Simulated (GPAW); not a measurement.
# The band structure of LiBr

A single layer of LiBr with a hexagonal cell, flat, with a = 4.156 Å in the plane. These bands were computed with LDA in GPAW (a plane-wave cutoff of 600 eV). Dots are the computed points. Zero is the top of the valence band.

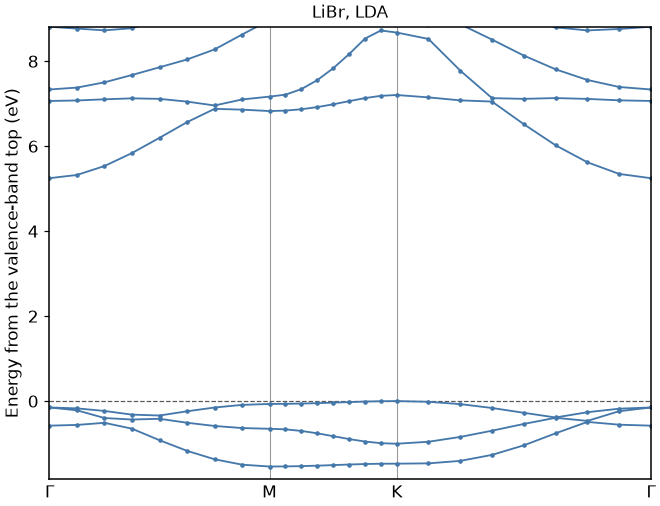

Along this path the valence-band top lies at K and the conduction-band bottom at Γ. The gap between them is 5.25 eV and indirect; the smallest vertical gap is 5.40 eV, at Γ. The top valence bands (3 of them) reach down to −1.5 eV. LDA as a rule gives too small a gap, so the measured one is probably larger. The run leaves out spin–orbit coupling, which splits some of these bands by up to a few tenths of an eV.

| point | highest filled (eV) | lowest empty (eV) | difference (eV) |
| --- | --- | --- | --- |
| Γ | −0.15 | 5.25 | 5.40 |
| M | −0.07 | 6.83 | 6.89 |
| K | 0.00 | 7.21 | 7.21 |

Wall times in the study that this comes from, which may hold more runs than are used here (GPAW, LDA, LiBr, 2 atoms, cutoff 600 eV), all on 4 MPI ranks of Arm Neoverse V1, shared host:

| run | k-mesh | wall time |
| --- | --- | --- |
| SCF | 9×9×1 | 5.7 s |
| bands | – | 8.3 s |

Each time is that of one step. Some steps read the files of earlier runs, which need not all be listed here.
